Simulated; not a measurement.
# Ca on Cu(100): the work function

The potential energy of an electron, averaged over planes parallel to the surface, for a clean slab of Cu(100) and one with Ca on its upper face (PBE). Zero is each slab's Fermi level.

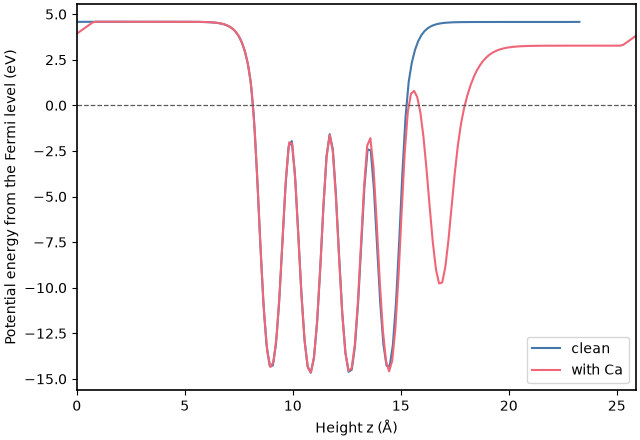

There is one Ca atom to 13.0 Å² of surface. Ca lowers the work function of the covered face from 4.57 to 3.27 eV; the bare lower face of the same slab stays at 4.58 eV. A drop means that the layer carries a dipole with its positive end outwards, of 0.09 e Å for each adsorbate. The slopes at the cell's edges are the counter-step of the dipole correction.

Values given without a source come from calculations.

Measured cost of the runs behind these results (PBE, cutoff 420 eV), all on 4 threads of Arm Neoverse V1, shared host:

| run | formula | atoms | k-mesh | wall time |
| --- | --- | --- | --- | --- |
| relaxation of atoms | Cu | 4 | 12×12×1 | 18 s |
| relaxation of atoms and DOS | CaCu8 | 18 | 6×6×1 | 4.6 min |
